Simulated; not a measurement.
**C3H7FSi: density, localisation and related maps**

```xyz
12

C     0.1417    1.8697    0.6412
C     0.3748    0.9945   -0.3298
C     0.7807   -0.4271   -0.1284
Si   -0.7626   -1.4811   -0.1967
F    -0.3718   -3.0370   -0.2037
H    -0.1873    2.8785    0.4231
H     0.2804    1.6106    1.6864
H     0.2153    1.3040   -1.3605
H     1.2606   -0.5718    0.8437
H     1.4784   -0.7599   -0.9025
H    -1.5293   -1.2051   -1.4371
H    -1.6039   -1.2305    0.9983
```

Geometry: PBE0-D4/def2-TZVP.

Theory: RKS PBE0-D4/def2-TZVPP.

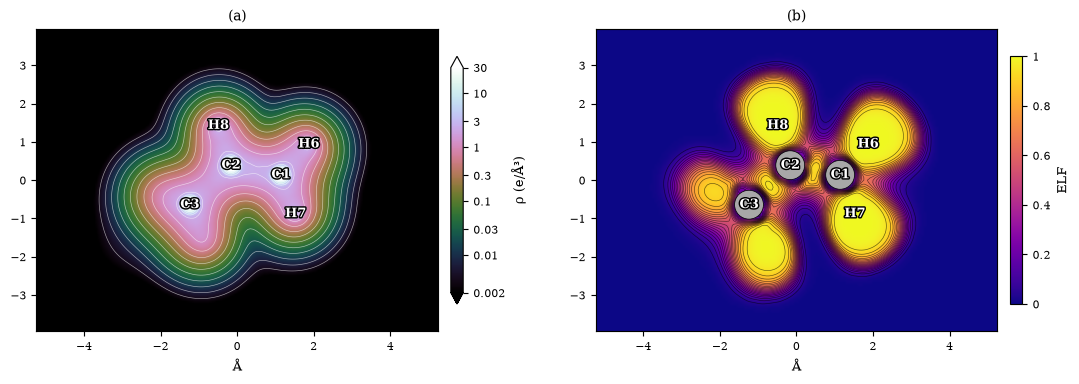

Figure 1. (a) electron density; (b) ELF on the plane of atoms C2, C1 and H7. Grey discs cover the atomic cores in the ELF map.

### Read the bonding off the picture.

Atoms in the plane: C and H.
C–C (1.33 Å): ρ at the midpoint is about 2.4 e/Å³; the ELF peaks at about 0.95 between the atoms; a short, multiple covalent bond.
C–H (1.08 Å): the density is about 2 e/Å³ at the midpoint; the ELF climbs to about 1 towards the hydrogen, as it does in any bond to H; an ordinary covalent bond to hydrogen.
C–C (1.49 Å): ρ is about 1.7 e/Å³ halfway; the ELF peaks at about 0.95 between the atoms; localised, covalent bonding.

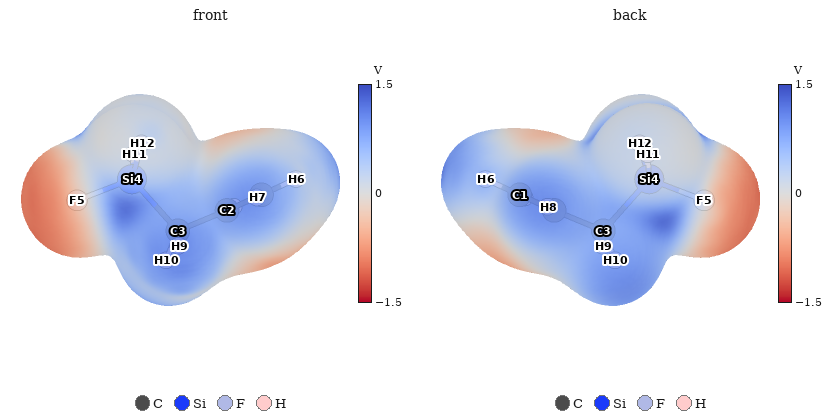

Figure 2. The molecular electrostatic potential painted on the density surface at 0.002 e/bohr³, seen from the front and from behind; red is negative and blue positive.

### Which sites attract a positive test charge, and which a negative one?

A positive charge is drawn to the negative regions and a negative charge to the positive ones. The most negative region (about −1.0 V) lies over F5, the most positive (about +1.2 V) over Si4.

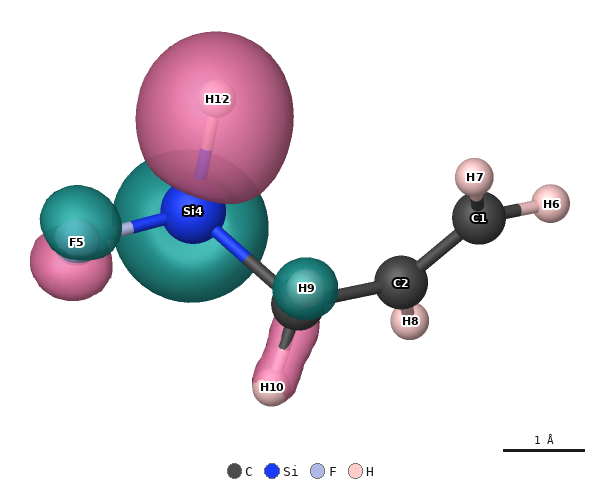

Figure 3. The HOMO−1 at ±0.15 Å⁻³ᐟ² (teal and pink are the two phases), seen across its widest extent.

### Where does this orbital lie, and at what energy?

It lies mainly on Si4 (about 30 %), H12 (about 25 %), H11 (about 25 %) and F5 (about 10 %). Its energy is −9.39 eV.

Run time: the PBE0-D4/def2-TZVPP single point behind this (12 atoms in its input) took 4.6 s on 2 threads of AMD EPYC 7R13. The command was `dft run in.yaml --threads 2 --pin off --events-out ev --progress --plain --max-ram 22528MiB --backend cpu`. The host was shared, and the program was a development build.
